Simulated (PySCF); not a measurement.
**GeBH3O2 (charge +1): single-point calculation**

GeBH3O2, charge +1, multiplicity 2, computed with MP2/aug-cc-pVDZ, UHF (PySCF 2.14.0).

The geometry is that of the parent species in another charge or spin state. The geometry comes from this level: PBE0-D4/def2-TZVP.

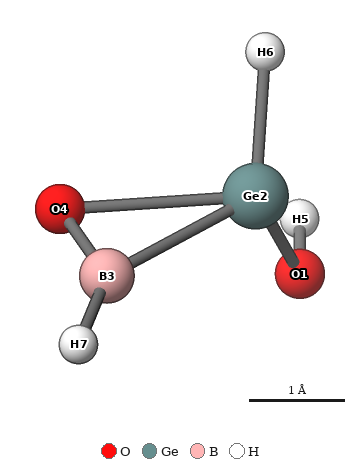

Fig. 1: The input geometry (ball-and-stick view, seen at a tilt; atoms are numbered from 1 in the order of the input). Sticks mark near contacts. Bond lengths as drawn: B–Ge 2.05 Å, B–H 1.19 Å, B–O 1.28 Å, Ge–H 1.55 Å, Ge–O 1.77 to 2.06 Å and H–O 0.96 Å.

Input file (calc.py)
```python
from pyscf import gto, scf, mp

mol = gto.M(
    atom='input.xyz',
    basis='aug-cc-pvdz',
    max_memory=40,
    spin=1,
    verbose=3,
    charge=1,
)

myscf = scf.UHF(mol)
myscf.conv_tol = 1e-08
myscf.max_cycle = 60
myscf.direct_scf_tol = 1e-10
myscf.kernel()

pt = mp.MP2(myscf, frozen=12).run()
e_final = pt.e_tot
print('Final energy', e_final)
```

File input.xyz
```
7

O     -1.032900     0.637400    -1.356400
Ge     0.139800     0.694900    -0.026600
B      1.175000    -1.036700     0.324400
O      0.025200    -1.156100     0.875300
H     -1.920500     0.890000    -1.089800
H     -0.518100     1.520500     1.103400
H      2.192600    -1.618000     0.124000
```

Launched with:
```bash
OMP_NUM_THREADS=1 python calc.py
```

Log
```
WARN: HOMO -0.23987995752156 >= LUMO -0.23987995752156

converged SCF energy = -2251.23221814399  <S^2> = 0.81267729  2S+1 = 2.0617248
E(UMP2) = -2251.79812244527  E_corr = -0.565904301273868
E(SCS-UMP2) = -2251.78302146039  E_corr = -0.550803316400734
Final energy -2251.7981224452674
```

Summary

```csv
quantity,value
outcome,converged
total energy,−2251.798122 hartree
SCF energy,−2251.232218 hartree
correlation energy,−0.565904 hartree
basis functions,132
⟨S²⟩,0.813
hardware,"1 thread of Arm Neoverse V1, 24 GiB of memory available, shared host"
wall time,70 s
peak memory,0.44 GiB
```

Remarks

The record of the run, not the program, notes: dipole of an ion depends on the origin.
